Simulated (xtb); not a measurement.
## C3H8AlN: frequency calculation (part 1 of 2)

The run: frequency calculation of C3H8AlN. Method and program: GFN1-xTB (xtb 6.7.1).

The geometry was optimised with GFN1-xTB.

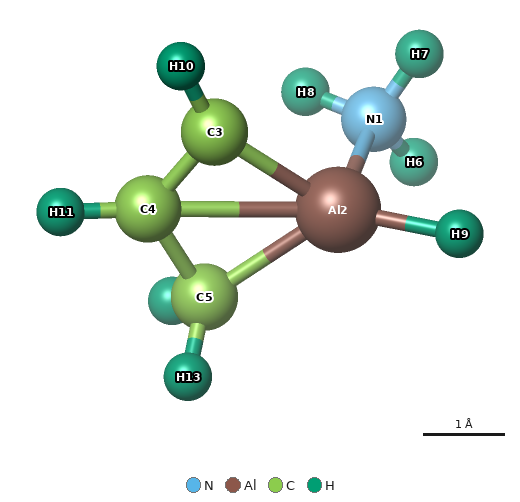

The structure as given in the input (ball-and-stick view, seen at a tilt; atoms are numbered from 1 in the order of the input). Sticks mark near contacts. Bond lengths as drawn: Al–C 1.99 to 2.39 Å, Al–H 1.60 Å, Al–N 2.14 Å, C–C 1.35 to 1.53 Å, C–H 1.09 to 1.10 Å and H–N 1.01 Å.

Input file (start.xyz):
```
13
start
N     -1.96022     0.28245     0.45678
Al     0.12431     0.50416     0.89304
C      0.91563    -1.27693     0.47398
C      1.38723    -0.76817    -0.68249
C      1.03621     0.70161    -0.90812
H     -2.43228     1.15829     0.27970
H     -2.45078    -0.16432     1.21941
H     -2.10035    -0.29767    -0.35915
H     -0.02905     1.36962     2.22533
H      1.12818    -2.32124     0.72088
H      1.97327    -1.30900    -1.42709
H      0.45684     0.82571    -1.83805
H      1.95102     1.29550    -1.05421
```

File input.inp:
```
$chrg 0
$spin 0
$hess
   step=0.0002
$end
```

Hardware: 1 thread of Intel Xeon @ 2.70GHz, 189 GiB of memory available, shared host.

Launched with:
```bash
xtb --input input.inp --hess --gfn 1 -P 1 -- start.xyz | tee start.out
```

What the program printed:
```
* xtb version 6.7.1
   ID    Z sym.   atoms
    1    7 N      1
    2   13 Al     2
    3    6 C      3-5
    4    1 H      6-13

           -------------------------------------------------
          |                Calculation Setup                |
           -------------------------------------------------

          program call               : xtb --input input.inp --hess --gfn 1 -P 1 -- start.xyz
          coordinate file            : start.xyz
          omp threads                :                     1

           -------------------------------------------------
          |                 G F N 1 - x T B                 |
           -------------------------------------------------

      * Hamiltonian:
        H0-scaling (s, p, d)           1.850000    2.250000    2.000000
        zeta-weighting                 0.000000
      * Dispersion:
        s8                             2.400000
        a1                             0.630000
        a2                             5.000000
        s9                             0.000000
      * Repulsion:
        kExp                           1.500000
        rExp                           1.000000
      * Coulomb:
        alpha                          2.000000
        third order                    atomic
        anisotropic                    false
      * Halogen bond correction:
        rad-scale                      1.300000
        damping                        0.440000

          ...................................................
          :                      SETUP                      :
          :.................................................:
          :  # basis functions                  42          :
          :  # atomic orbitals                  41          :
          :  # shells                           27          :
          :  # electrons                        28          :
          :  # halogen bonds                     0          :
          :  max. iterations                   250          :
          :  Hamiltonian                  GFN1-xTB          :
          :  restarted?                      false          :
          :  GBSA solvation                  false          :
          :  PC potential                    false          :
          :  electronic temp.          300.0000000     K    :
          :  accuracy                    1.0000000          :
          :  -> integral cutoff          0.2500000E+02      :
          :  -> integral neglect         0.1000000E-07      :
          :  -> SCF convergence          0.1000000E-05 Eh   :
          :  -> wf. convergence          0.2000000E-04 e    :
          :  Broyden damping             0.4000000          :
          :  net charge                          0          :
          :  unpaired electrons                  0          :
          ...................................................

 iter      E             dE          RMSdq      gap      omega  full diag
   1    -15.2216143 -0.152216E+02  0.760E+00    4.89       0.0  T
   2    -15.2682295 -0.466152E-01  0.454E+00    4.57       1.0  T
   3    -15.2689489 -0.719468E-03  0.770E-01    4.56       1.0  T
   4    -15.2704223 -0.147332E-02  0.213E-01    4.54       1.0  T
   5    -15.2708306 -0.408359E-03  0.278E-02    4.56       1.0  T
   6    -15.2708355 -0.489656E-05  0.994E-03    4.56       2.8  T
   7    -15.2708359 -0.349476E-06  0.221E-03    4.56      12.6  T
   8    -15.2708359 -0.203864E-07  0.256E-04    4.56     108.5  T
   9    -15.2708359 -0.359897E-09  0.472E-05    4.56     588.1  T
  10    -15.2708359 -0.579448E-11  0.161E-05    4.56    1726.8  T

   *** convergence criteria satisfied after 10 iterations ***

         #    Occupation            Energy/Eh            Energy/eV
      -------------------------------------------------------------
         1        2.0000           -0.8102177             -22.0471
       ...           ...                  ...                  ...
         8        2.0000           -0.5071728             -13.8009
         9        2.0000           -0.4872892             -13.2598
        10        2.0000           -0.4623782             -12.5819
        11        2.0000           -0.4457596             -12.1297
        12        2.0000           -0.3925185             -10.6810
        13        2.0000           -0.3869500             -10.5294
        14        2.0000           -0.3748514             -10.2002 (HOMO)
        15                         -0.2072912              -5.6407 (LUMO)
        16                         -0.1888809              -5.1397
        17                         -0.1623433              -4.4176
        18                         -0.1297069              -3.5295
        19                         -0.1242211              -3.3802
       ...                                ...                  ...
        41                          1.1888541              32.3504
      -------------------------------------------------------------
                  HL-Gap            0.1675602 Eh            4.5595 eV
             Fermi-level           -0.2910713 Eh           -7.9205 eV

 SCC (total)                   0 d,  0 h,  0 min,  0.023 sec
 SCC setup                      ...        0 min,  0.000 sec (  0.968%)
 Dispersion                     ...        0 min,  0.000 sec (  0.299%)
 classical contributions        ...        0 min,  0.000 sec (  0.144%)
 integral evaluation            ...        0 min,  0.006 sec ( 24.403%)
 iterations                     ...        0 min,  0.006 sec ( 26.745%)
 molecular gradient             ...        0 min,  0.011 sec ( 46.112%)
 printout                       ...        0 min,  0.000 sec (  1.245%)

         :::::::::::::::::::::::::::::::::::::::::::::::::::::
         ::                     SUMMARY                     ::
         :::::::::::::::::::::::::::::::::::::::::::::::::::::
         :: total energy             -15.086096293714 Eh    ::
         :: gradient norm              0.000039968487 Eh/a0 ::
         :: HOMO-LUMO gap              4.559546317236 eV    ::
         ::.................................................::
         :: SCC energy               -15.270835896456 Eh    ::
         :: -> electrostatic           0.025754818148 Eh    ::
         :: repulsion energy           0.188982433932 Eh    ::
         :: dispersion energy         -0.004242831190 Eh    ::
         :: halogen bond corr.         0.000000000000 Eh    ::
         :: add. restraining           0.000000000000 Eh    ::
         :: total charge               0.000000000000 e     ::
         :::::::::::::::::::::::::::::::::::::::::::::::::::::

           -------------------------------------------------
          |                Numerical Hessian                |
           -------------------------------------------------
step length          :   0.00020
SCC accuracy         :   0.30000
Hessian scale factor :   1.00000
frozen atoms in %    :   0.00000    0
RMS gradient         :   0.00004
estimated CPU  time      0.02 min

writing file <hessian>.

 projected vibrational frequencies (cm⁻¹)
eigval :       -0.00    -0.00    -0.00     0.00     0.00     0.00
eigval :       62.75    90.01   121.73   267.33   300.72   333.65
eigval :      354.41   439.00   465.77   507.25   511.80   565.35
eigval :      724.96   727.62   915.61   929.35  1031.68  1061.65
eigval :     1119.52  1222.79  1250.32  1427.85  1496.97  1568.02
eigval :     1572.20  1574.03  2889.87  2918.48  2980.86  3013.47
eigval :     3429.48  3513.91  3517.14
           -------------------------------------------------
          |                Property Printout                |
           -------------------------------------------------

    * Orbital Energies and Occupations

         #    Occupation            Energy/Eh            Energy/eV
      -------------------------------------------------------------
         1        2.0000           -0.8102177             -22.0471
         2        2.0000           -0.6062402             -16.4966
         3        2.0000           -0.5963087             -16.2264
         4        2.0000           -0.5947358             -16.1836
         5        2.0000           -0.5756704             -15.6648
         6        2.0000           -0.5366972             -14.6043
         7        2.0000           -0.5236045             -14.2480
         8        2.0000           -0.5071728             -13.8009
         9        2.0000           -0.4872892             -13.2598
        10        2.0000           -0.4623781             -12.5819
        11        2.0000           -0.4457596             -12.1297
        12        2.0000           -0.3925185             -10.6810
        13        2.0000           -0.3869499             -10.5294
        14        2.0000           -0.3748514             -10.2002 (HOMO)
        15                         -0.2072912              -5.6407 (LUMO)
        16                         -0.1888809              -5.1397
        17                         -0.1623433              -4.4176
        18                         -0.1297070              -3.5295
        19                         -0.1242211              -3.3802
        20                         -0.0794690              -2.1625
        21                         -0.0641636              -1.7460
        22                         -0.0591666              -1.6100
        23                         -0.0548664              -1.4930
        24                         -0.0246876              -0.6718
        25                         -0.0139519              -0.3797
       ...                                ...                  ...
        41                          1.1888542              32.3504
      -------------------------------------------------------------
                  HL-Gap            0.1675602 Eh            4.5595 eV
             Fermi-level           -0.2910713 Eh           -7.9205 eV

  Mulliken/CM5 charges         n(s)   n(p)   n(d)
     1N    -0.43118 -1.00647   1.452  3.979  0.000
     2Al    0.27534  0.13670   1.294  1.149  0.281
     3C    -0.22986 -0.25313   1.130  3.100  0.000
     4C     0.01586 -0.03164   1.065  2.919  0.000
     5C    -0.21752 -0.28749   1.050  3.167  0.000
     6H     0.22117  0.40913   0.779  0.000  0.000
     7H     0.22194  0.41013   0.778  0.000  0.000
     8H     0.22431  0.41292   0.776  0.000  0.000
     9H    -0.15256 -0.07863   1.153  0.000  0.000
    10H     0.01605  0.06964   0.984  0.000  0.000
    11H     0.00833  0.06248   0.992  0.000  0.000
    12H     0.01847  0.07275   0.982  0.000  0.000
    13H     0.02966  0.08362   0.970  0.000  0.000

Wiberg/Mayer (AO) data.
largest (>0.10) Wiberg bond orders for each atom
```
